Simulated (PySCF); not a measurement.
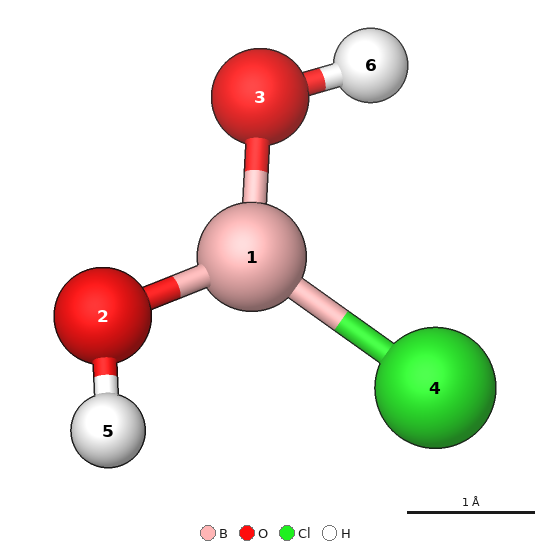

Orthographic view with a scale bar. The geometry was computed by an optimisation with PBE0-D4/def2-TZVP. No frequency run is at hand to confirm it as a minimum.

Give an XYZ file in the frame of the picture: x to the right, y up, z towards the viewer, origin at the mean of the atomic positions.

```xyz
6
BClH2O2
B   -0.02   0.02   0.00
O   -1.21  -0.45   0.45
O    0.04   1.28  -0.46
Cl   1.43  -1.02   0.01
H   -1.16  -1.36   0.76
H    0.92   1.53  -0.76
```

The PBE0-D4/def2-TZVP relaxation behind this (6 atoms in its input) took 57 s (wall time) on 4 threads of Intel Xeon at 2.5 GHz. The host was shared with other jobs.
